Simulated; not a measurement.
# CH4FSi (charge +1): molecular dynamics

Aim: follow the molecule's vibrations and see whether its bonds hold. The start is relaxed first. Runs: 166 steps of 0.5 fs at constant energy, with velocities drawn for 500 K; 166 steps of 1 fs under a Langevin thermostat at 400 K; 166 steps of 0.5 fs under a Langevin thermostat at 700 K. SMILES of the start: FC[SiH2+].

Program: an electronic-structure code. Level of theory: RKS revPBE-D4/6-31G*. These are calculated values, not measurements.

## 1. The starting structure

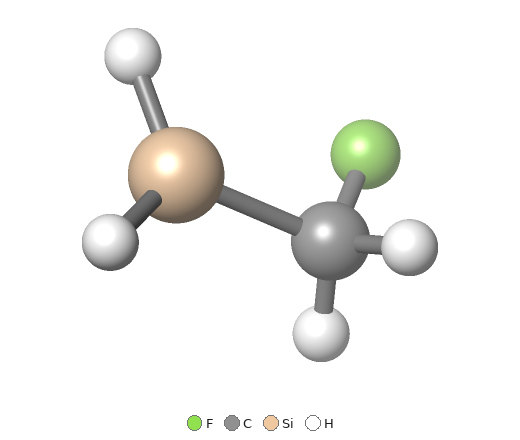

Start, viewed from a free direction; fluorine green, carbon grey, silicon light orange, hydrogen white.

As a file:

```xyz
7

F    -1.7051    0.2507    0.0714
C    -0.5838   -0.2563   -0.5386
Si    0.8609    0.2609    0.6013
H    -0.7300   -1.3433   -0.6320
H    -0.5458    0.1706   -1.5524
H     0.4688    1.0151    1.7870
H     2.2350   -0.0977    0.2632
```

## 2. Preparing the start

input.yaml

```yaml
crystal:
  periodic: [false, false, false]
  atoms:
    - { symbol: F, position_ang: [-1.70513, 0.25069, 0.07136] }
    - { symbol: C, position_ang: [-0.58379, -0.25634, -0.53856] }
    - { symbol: Si, position_ang: [0.86092, 0.26089, 0.60133] }
    - { symbol: H, position_ang: [-0.72998, -1.34326, -0.63197] }
    - { symbol: H, position_ang: [-0.54583, 0.17056, -1.55237] }
    - { symbol: H, position_ang: [0.46882, 1.01512, 1.78697] }
    - { symbol: H, position_ang: [2.235, -0.09766, 0.26324] }
total_charge: 1
basis:
  gaussian: { orbitals: "6-31G*" }
hamiltonian:
  xc: revpbe
  dispersion: d4
relax:
  f_tol: 0.02
  max_steps: 40
scf:
  lower_state_search: "off"
```

Command:

```console
> dft run input.yaml --threads 1 --pin off --max-ram 2048MiB --backend cpu --events-out ev --progress --plain --runs-dir out
```

Standard output, cut to the lines that bear on the results:

```text
Warning: RAYON_NUM_THREADS=1 ignored (pool sized by the plan → 1); use --threads N
[...]
Functional definition: revPBE
[...]
677 factors; their error is unknown
[...]
mean field -11683.33161394 eV, -429.3545175658 hartree, gradient 1.7e-6 eV, S^2 0.000000; 0 other end points of the search recorded, 0 dependent functions left out
[...]
reference -11683.33164903 eV, -429.3545188551 hartree; 16, 16 occupied and 41, 41 virtual orbitals, 677 factors
relax step   1: F+E_penalty+E_count = -11683.59671925 eV  Δ(F+E_penalty+E_count) = +0.000e0 eV  max|allowed force component| = 9.541e-1 eV/Å  Δτ_max = 0.0000 Å  (16 SCF iters, accepted)
[...]
relax step   7: F+E_penalty+E_count = -11683.71177639 eV  Δ(F+E_penalty+E_count) = -9.633e-4 eV  max|allowed force component| = 3.404e-2 eV/Å  Δτ_max = 0.0153 Å  (19 SCF iters, accepted)
[...]
relax step   8: F+E_penalty+E_count = -11683.71197065 eV  Δ(F+E_penalty+E_count) = -1.943e-4 eV  max|allowed force component| = 4.701e-3 eV/Å  Δτ_max = 0.0111 Å  (19 SCF iters, accepted)
Total energy: -11683.71200556 eV, -429.3684967000 hartree
Atom 0 at    -1.828190     0.222729     0.014305 Å, force     0.002882    -0.002578    -0.004701 eV/Å
Atom 1 at    -0.643571    -0.233077    -0.512501 Å, force    -0.000515    -0.003105    -0.002977 eV/Å
Atom 2 at     0.809276     0.261670     0.592101 Å, force     0.001331     0.000304     0.001283 eV/Å
Atom 3 at    -0.648018    -1.343053    -0.624211 Å, force    -0.002556     0.002987     0.002712 eV/Å
Atom 4 at    -0.470403     0.173397    -1.536867 Å, force    -0.002324     0.001543     0.002590 eV/Å
Atom 5 at     0.576539     1.043239     1.838123 Å, force     0.001474     0.000280     0.001277 eV/Å
Atom 6 at     2.204376    -0.124905     0.229050 Å, force    -0.000290     0.000569    -0.000185 eV/Å
Dipole moment:     0.961821    -0.067085     0.075562 e Å
Checks for a lower state left out: stability, starts, cluster_reference, orbital_swaps, neighbouring_geometries, increment
```

It took 9 s on 1 thread of Arm Neoverse V1, shared host; peak memory 0.11 GiB.

Relaxation path:

```tsv
step	energy from step 1 (eV)	largest force component (eV/Å)
1	0.0000	0.9541
2	-0.1033	0.3009
3	-0.1114	0.1441
4x	-0.1051	0.2527
5	-0.1141	0.1559
6x	-0.1122	0.3571
7	-0.1151	0.0340
8	-0.1153	0.0047
```

Step 1 is the start. 2 steps were tried and not accepted (marked x).

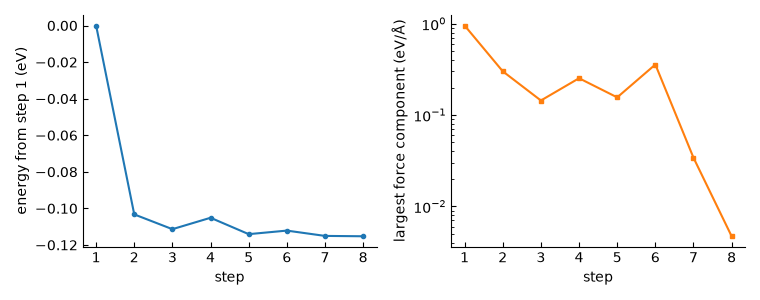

How energy and force went from step to step.

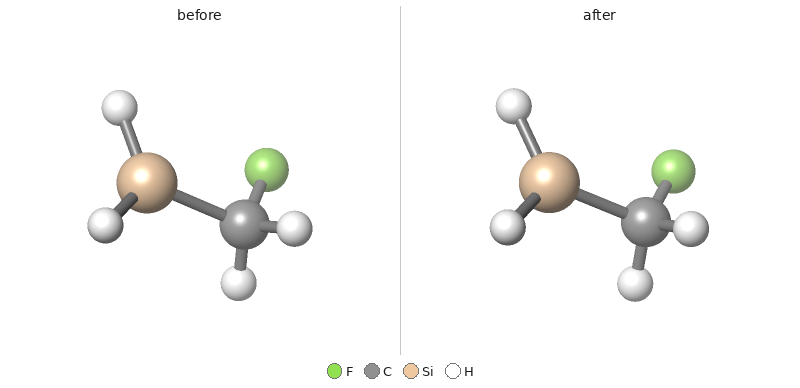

Before and after, at one scale.

After: Bond lengths: F1–C2 1.374 Å, C2–Si3 1.891 Å, C2–H4 1.116 Å, C2–H5 1.116 Å, Si3–H6 1.489 Å, Si3–H7 1.492 Å. Angles: F1–C2–Si3 110.6°, F1–C2–H4 111.4°, F1–C2–H5 111.4°, Si3–C2–H4 108.8°, Si3–C2–H5 108.8°, H4–C2–H5 105.7°, C2–Si3–H6 120.4°, C2–Si3–H7 120.6°, H6–Si3–H7 119.0°.

## 3. Run 1

166 steps of 0.5 fs at constant energy, with velocities drawn for 500 K, from the relaxed start.

input.yaml

```yaml
crystal:
  periodic: [false, false, false]
  atoms:
    - { symbol: F, position_ang: [-1.82819, 0.222729, 0.014305] }
    - { symbol: C, position_ang: [-0.643571, -0.233077, -0.512501] }
    - { symbol: Si, position_ang: [0.809276, 0.26167, 0.592101] }
    - { symbol: H, position_ang: [-0.648018, -1.343053, -0.624211] }
    - { symbol: H, position_ang: [-0.470403, 0.173397, -1.536867] }
    - { symbol: H, position_ang: [0.576539, 1.043239, 1.838123] }
    - { symbol: H, position_ang: [2.204376, -0.124905, 0.22905] }
total_charge: 1
basis:
  gaussian: { orbitals: "6-31G*" }
hamiltonian:
  xc: revpbe
  dispersion: d4
md:
  timestep: 0.5
  n_steps: 166
  ensemble: nve
  temperature: 500.0
  initial_velocities: maxwell_boltzmann
  seed: 515085
scf:
  lower_state_search: "off"
```

Command:

```console
> dft run input.yaml --threads 1 --pin off --max-ram 2048MiB --backend cpu --events-out ev --progress --plain --runs-dir out
```

Standard output, cut to the lines that bear on the results:

```text
Warning: RAYON_NUM_THREADS=1 ignored (pool sized by the plan → 1); use --threads N
[...]
[... 1 set-up line as earlier in the session ...]
[...]
677 factors; their error is unknown
[...]
mean field -11683.44834438 eV, -429.3588073304 hartree, gradient 1.8e-6 eV, S^2 0.000000; 0 other end points of the search recorded, 0 dependent functions left out
[...]
reference -11683.44837905 eV, -429.3588086042 hartree; 16, 16 occupied and 41, 41 virtual orbitals, 677 factors
md step     0: t =     0.00 fs  T =   500.0 K  F+E_penalty+E_count = -11683.71196692 eV  E_kin = 0.323150 eV  conserved = -11683.38881692 eV  (16 SCF iters)
[...]
md step    20: t =    10.00 fs  T =   235.0 K  F+E_penalty+E_count = -11683.54006223 eV  E_kin = 0.151891 eV  conserved = -11683.38817137 eV  (19 SCF iters, 3 dispersion substeps)
[...]
md step    40: t =    20.00 fs  T =   107.1 K  F+E_penalty+E_count = -11683.45708981 eV  E_kin = 0.069214 eV  conserved = -11683.38787590 eV  (20 SCF iters, 3 dispersion substeps)
[...]
md step    60: t =    30.00 fs  T =   132.7 K  F+E_penalty+E_count = -11683.47368489 eV  E_kin = 0.085758 eV  conserved = -11683.38792643 eV  (20 SCF iters, 3 dispersion substeps)
[...]
md step    78: t =    39.00 fs  T =   305.4 K  F+E_penalty+E_count = -11683.58577565 eV  E_kin = 0.197403 eV  conserved = -11683.38837246 eV  (19 SCF iters, 3 dispersion substeps)
md step    79: t =    39.50 fs  T =   275.4 K  F+E_penalty+E_count = -11683.56618778 eV  E_kin = 0.177968 eV  conserved = -11683.38821997 eV  (20 SCF iters, 3 dispersion substeps)
```

## 4. The output, continued: dynamics from the start

Output, continued, cut to the lines that bear on the results:

```text
md step    80: t =    40.00 fs  T =   246.4 K  F+E_penalty+E_count = -11683.54735933 eV  E_kin = 0.159263 eV  conserved = -11683.38809650 eV  (21 SCF iters, 3 dispersion substeps)
[...]
md step   101: t =    50.50 fs  T =   308.4 K  F+E_penalty+E_count = -11683.58777420 eV  E_kin = 0.199315 eV  conserved = -11683.38845939 eV  (20 SCF iters, 3 dispersion substeps)
[...]
md step   122: t =    61.00 fs  T =   313.0 K  F+E_penalty+E_count = -11683.59097355 eV  E_kin = 0.202277 eV  conserved = -11683.38869672 eV  (19 SCF iters, 3 dispersion substeps)
[...]
md step   143: t =    71.50 fs  T =   286.0 K  F+E_penalty+E_count = -11683.57337654 eV  E_kin = 0.184865 eV  conserved = -11683.38851202 eV  (20 SCF iters, 3 dispersion substeps)
[...]
Total energy: -11683.62235762 eV, -429.3652021988 hartree
Atom 0 at    -1.803703     0.220767     0.021101 Å, force    -0.964114     0.625888     0.712835 eV/Å
Atom 1 at    -0.641627    -0.230931    -0.521363 Å, force    -0.347713     0.157529     0.011930 eV/Å
Atom 2 at     0.802692     0.263480     0.590738 Å, force    -0.124687    -0.040622    -0.129360 eV/Å
Atom 3 at    -0.747729    -1.322168    -0.582915 Å, force     0.552809    -0.629864    -0.220040 eV/Å
Atom 4 at    -0.591306     0.165543    -1.550376 Å, force     0.577828    -0.051809    -0.320810 eV/Å
Atom 5 at     0.530094     1.030537     1.848953 Å, force     0.089266    -0.091096    -0.146482 eV/Å
Atom 6 at     2.170200    -0.164240     0.205927 Å, force     0.216611     0.029974     0.091928 eV/Å
Dipole moment:     0.948749    -0.055201     0.091995 e Å
Checks for a lower state left out: stability, starts, cluster_reference, orbital_swaps, neighbouring_geometries, increment
```

It took 2.4 min on 1 thread of Arm Neoverse V1, shared host; peak memory 0.08 GiB.

## 5. The trajectory

One step in 7; energies are changes from step 0:

```tsv
time (fs)	T (K)	potential energy change (meV/atom)	total energy change (meV/atom)
0.0	500	0.0	0.00
3.5	248	23.4	0.10
7.0	52	41.5	0.15
10.5	279	20.5	0.08
14.0	416	7.8	0.02
17.5	158	31.7	0.13
21.0	153	32.2	0.12
24.5	381	11.0	0.02
28.0	237	24.4	0.10
31.5	129	34.4	0.10
35.0	265	21.8	0.09
38.5	333	15.5	0.04
42.0	186	29.1	0.11
45.5	211	26.8	0.11
49.0	346	14.2	0.01
52.5	214	26.6	0.12
56.0	218	26.1	0.06
59.5	280	20.3	0.06
63.0	245	23.6	0.09
66.5	229	25.1	0.07
70.0	248	23.4	0.11
73.5	260	22.2	0.05
77.0	200	27.8	0.11
80.5	304	18.2	0.09
83.0	362	12.8	0.02
```

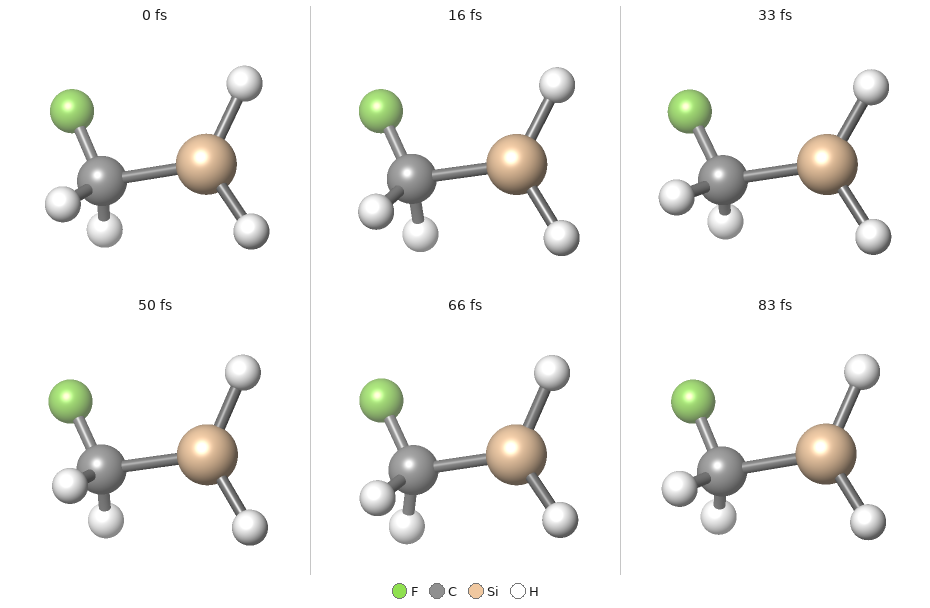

Six frames of the run, seen from a chosen angle. Sticks join atoms within a bonding distance in each frame.

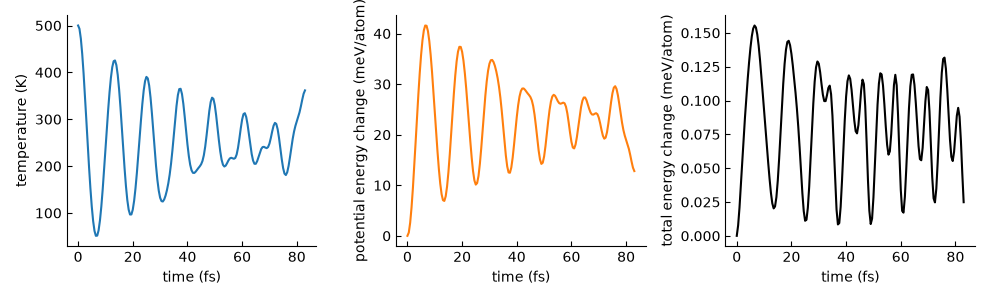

Traces against time; each panel has its own scale.

## 6. Snapshots as a file

Positions (Å) and forces (eV/Å):

```xyz
7
time_fs=10.5 T=279 dE=0.1436
F    -1.859    0.228    0.004    1.254   -0.188   -0.059
C    -0.596   -0.240   -0.497   -2.580    0.423    0.270
Si    0.815    0.255    0.596    0.055    0.362    0.025
H    -0.731   -1.334   -0.605    0.488   -0.173   -0.230
H    -0.511    0.219   -1.508    0.477   -0.217   -0.077
H     0.606    1.071    1.830    0.031   -0.138   -0.033
H     2.166   -0.036    0.070    0.275   -0.069    0.103
7
time_fs=21.0 T=153 dE=0.2252
F    -1.841    0.224   -0.010   -1.212    0.114    0.009
C    -0.691   -0.235   -0.473    3.164   -0.244   -0.206
Si    0.825    0.257    0.597   -0.281    0.083   -0.023
H    -0.539   -1.313   -0.682   -0.854   -0.516    0.335
H    -0.293    0.144   -1.453   -0.755    0.626   -0.199
H     0.663    1.027    1.865    0.075   -0.010    0.006
H     2.204    0.017    0.055   -0.137   -0.053    0.077
7
time_fs=31.0 T=124 dE=0.2435
F    -1.858    0.223   -0.021   -0.047    0.315    0.818
C    -0.631   -0.252   -0.473   -1.732    0.641   -0.391
Si    0.826    0.262    0.597    0.478   -0.227    0.002
H    -0.820   -1.349   -0.567    0.944    0.127   -0.506
H    -0.543    0.318   -1.448    0.705   -0.945    0.036
H     0.752    0.966    1.900   -0.227    0.104    0.074
H     2.210    0.007    0.085   -0.122   -0.013   -0.033
7
time_fs=41.5 T=191 dE=0.2004
F    -1.876    0.231   -0.004    1.184   -0.660   -0.711
C    -0.653   -0.235   -0.487    0.631   -0.422   -0.761
Si    0.836    0.263    0.600   -0.738   -0.030   -0.216
H    -0.553   -1.368   -0.684   -0.620    0.636    0.831
H    -0.375    0.039   -1.577   -0.649    0.575    0.966
H     0.674    0.945    1.920    0.018   -0.040   -0.099
H     2.188   -0.036    0.073    0.174   -0.059   -0.010
7
time_fs=52.0 T=231 dE=0.1744
F    -1.845    0.215   -0.009   -0.704    0.445    0.404
C    -0.664   -0.214   -0.498    0.745   -0.334   -0.172
Si    0.829    0.261    0.594   -0.287    0.268   -0.050
H    -0.632   -1.361   -0.359    0.112    0.786   -0.981
H    -0.501    0.208   -1.553   -0.054   -1.073    0.724
H     0.597    0.915    1.921    0.165   -0.087   -0.050
H     2.197   -0.101    0.114    0.023   -0.006    0.125
7
time_fs=62.0 T=289 dE=0.1370
F    -1.841    0.218    0.002   -0.061    0.300    0.333
C    -0.631   -0.202   -0.482   -0.933   -1.111   -1.544
Si    0.815    0.266    0.584    0.530   -0.278    0.090
H    -0.669   -1.343   -0.574    0.409    0.412    0.527
H    -0.585    0.001   -1.599    0.435    0.436    0.654
H     0.632    0.859    1.927   -0.176    0.175    0.082
H     2.214   -0.162    0.248   -0.204    0.066   -0.141
7
time_fs=72.5 T=290 dE=0.1359
F    -1.841    0.232    0.026    0.938   -0.686   -0.761
C    -0.641   -0.238   -0.525    0.387    1.003    0.711
Si    0.809    0.266    0.582   -0.116   -0.021    0.384
H    -0.480   -1.341   -0.498   -0.685   -0.194   -0.260
H    -0.387    0.144   -1.544   -0.646   -0.247    0.008
H     0.564    0.902    1.906    0.059    0.092   -0.012
H     2.186   -0.199    0.254    0.064    0.054   -0.069
7
time_fs=83.0 T=362 dE=0.0896
F    -1.804    0.221    0.021   -0.964    0.626    0.713
C    -0.642   -0.231   -0.521   -0.348    0.158    0.012
Si    0.803    0.264    0.591   -0.125   -0.041   -0.129
H    -0.748   -1.322   -0.583    0.553   -0.630   -0.220
H    -0.591    0.166   -1.550    0.578   -0.052   -0.321
H     0.530    1.030    1.849    0.089   -0.091   -0.146
H     2.170   -0.164    0.206    0.217    0.030    0.092
```

On run 1: The temperature starts at 500 K and averages 250 K in the second half, where it ranges from 181 to 362 K; a mean near half the start is what vibrations about a minimum give, since they share energy equally between motion and strain. The total energy strays from its start by at most 0.16 meV/atom, 0.7 % of the mean kinetic energy, so a step of 0.5 fs is short enough over this time. The bonds all hold.

## 7. Run 2

166 steps of 1 fs under a Langevin thermostat at 400 K, from the relaxed start.

input.yaml, as its differences from that of step 3:

```diff
@@ -17,8 +17,9 @@
 md:
-  timestep: 0.5
+  timestep: 1.0
   n_steps: 166
-  ensemble: nve
-  temperature: 500.0
+  ensemble: nvt_langevin
+  temperature: 400.0
   initial_velocities: maxwell_boltzmann
-  seed: 515085
+  seed: 259167
+  friction: 0.005
 scf:
```

Command:

```console
> dft run input.yaml --threads 1 --pin off --max-ram 2048MiB --backend cpu --events-out ev --progress --plain --runs-dir out
```

Standard output, cut to the lines that bear on the results:

```text
Warning: RAYON_NUM_THREADS=1 ignored (pool sized by the plan → 1); use --threads N
[...]
[... 1 set-up line as earlier in the session ...]
[...]
677 factors; their error is unknown
[...]
mean field -11683.44834438 eV, -429.3588073304 hartree, gradient 1.8e-6 eV, S^2 0.000000; 0 other end points of the search recorded, 0 dependent functions left out
[...]
reference -11683.44837905 eV, -429.3588086042 hartree; 16, 16 occupied and 41, 41 virtual orbitals, 677 factors
md step     0: t =     0.00 fs  T =   342.9 K  F+E_penalty+E_count = -11683.71196692 eV  E_kin = 0.310224 eV  (16 SCF iters)
[...]
md step    21: t =    21.00 fs  T =   279.3 K  F+E_penalty+E_count = -11683.57035233 eV  E_kin = 0.252761 eV  (19 SCF iters, 3 dispersion substeps)
[...]
md step    42: t =    42.00 fs  T =   309.1 K  F+E_penalty+E_count = -11683.57396942 eV  E_kin = 0.279662 eV  (19 SCF iters, 3 dispersion substeps)
[...]
md step    63: t =    63.00 fs  T =   279.3 K  F+E_penalty+E_count = -11683.61189913 eV  E_kin = 0.252698 eV  (19 SCF iters, 3 dispersion substeps)
[...]
md step    82: t =    82.00 fs  T =   270.5 K  F+E_penalty+E_count = -11683.55145641 eV  E_kin = 0.244777 eV  (19 SCF iters, 3 dispersion substeps)
md step    83: t =    83.00 fs  T =   239.9 K  F+E_penalty+E_count = -11683.52538348 eV  E_kin = 0.217080 eV  (20 SCF iters, 3 dispersion substeps)
```

## 8. The output, continued: dynamics from the start

Output, continued, cut to the lines that bear on the results:

```text
md step    84: t =    84.00 fs  T =   300.4 K  F+E_penalty+E_count = -11683.54916980 eV  E_kin = 0.271838 eV  (19 SCF iters, 3 dispersion substeps)
[...]
md step   104: t =   104.00 fs  T =   304.5 K  F+E_penalty+E_count = -11683.51778103 eV  E_kin = 0.275530 eV  (19 SCF iters, 3 dispersion substeps)
[...]
md step   124: t =   124.00 fs  T =   331.1 K  F+E_penalty+E_count = -11683.42874770 eV  E_kin = 0.299547 eV  (19 SCF iters, 3 dispersion substeps)
[...]
md step   144: t =   144.00 fs  T =   576.6 K  F+E_penalty+E_count = -11683.52953464 eV  E_kin = 0.521701 eV  (19 SCF iters, 3 dispersion substeps)
[...]
md step   164: t =   164.00 fs  T =   349.5 K  F+E_penalty+E_count = -11683.38074711 eV  E_kin = 0.316212 eV  (19 SCF iters, 3 dispersion substeps)
[...]
Total energy: -11683.57724278 eV, -429.3635442589 hartree
Atom 0 at    -1.759562    -0.774347    -0.535816 Å, force    -0.212468     0.053767     0.376687 eV/Å
Atom 1 at    -0.854788     0.197924    -0.902726 Å, force    -0.279937     0.225911    -1.663578 eV/Å
Atom 2 at     0.455312     0.352484     0.429354 Å, force    -0.119797     0.181083     0.455188 eV/Å
Atom 3 at    -0.376895    -0.173777    -1.877052 Å, force    -0.106405     0.662133     0.638562 eV/Å
Atom 4 at    -1.363722     1.208297    -1.146512 Å, force     0.536561    -1.073679     0.370434 eV/Å
Atom 5 at     0.713102    -0.739569     1.391617 Å, force    -0.019001    -0.287088    -0.010010 eV/Å
Atom 6 at     1.135513     1.626499     0.747575 Å, force     0.201048     0.237872    -0.167282 eV/Å
Dipole moment:     0.791610     0.465945     0.175233 e Å
Checks for a lower state left out: stability, starts, cluster_reference, orbital_swaps, neighbouring_geometries, increment
```

It took 2.4 min on 1 thread of Arm Neoverse V1, shared host; peak memory 0.08 GiB.

## 9. Frames and traces

One step in 12; energies are changes from step 0:

```tsv
time (fs)	T (K)	potential energy change (meV/atom)
0.0	343	0.0
12.0	286	16.3
24.0	248	19.1
36.0	337	17.0
48.0	267	17.5
60.0	203	22.2
72.0	272	17.4
84.0	300	23.3
96.0	204	33.7
108.0	358	21.3
120.0	398	31.2
132.0	562	15.2
144.0	577	26.1
156.0	425	34.8
166.0	590	19.3
```

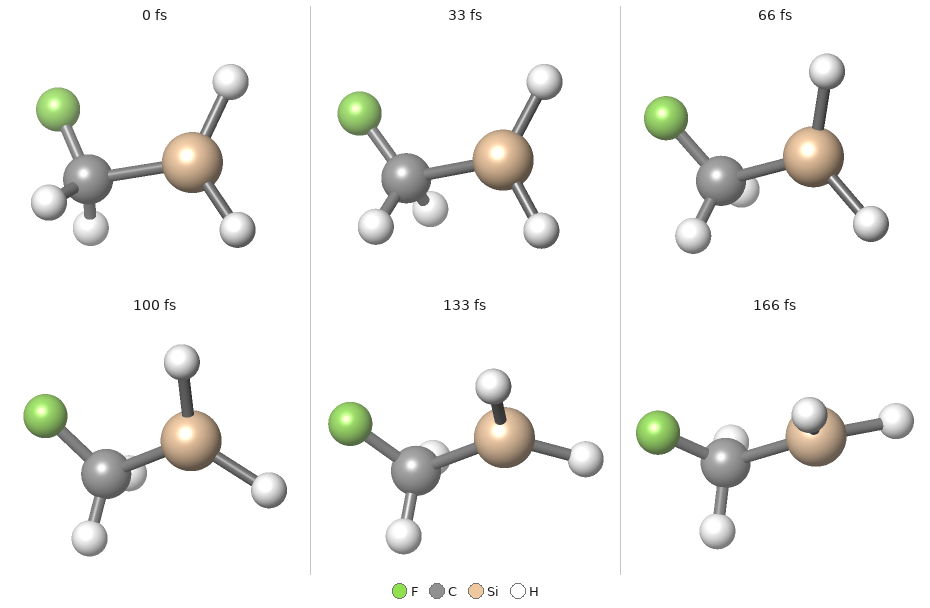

Six frames of the run, seen from a chosen angle. Sticks join atoms within a bonding distance in each frame.

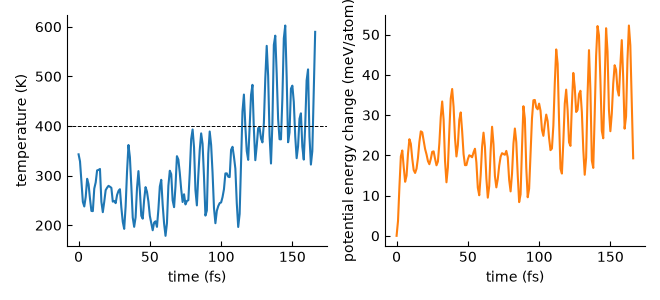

Traces against time; each panel has its own scale. The dashed line is the set temperature.

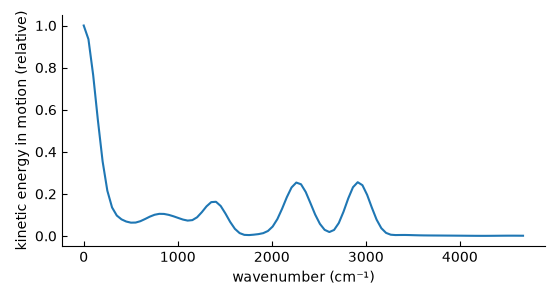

Power spectrum of the mass-weighted velocities; a run of 166 fs resolves no finer than about 400 cm⁻¹.

(Part 1 of 2 ends here.)
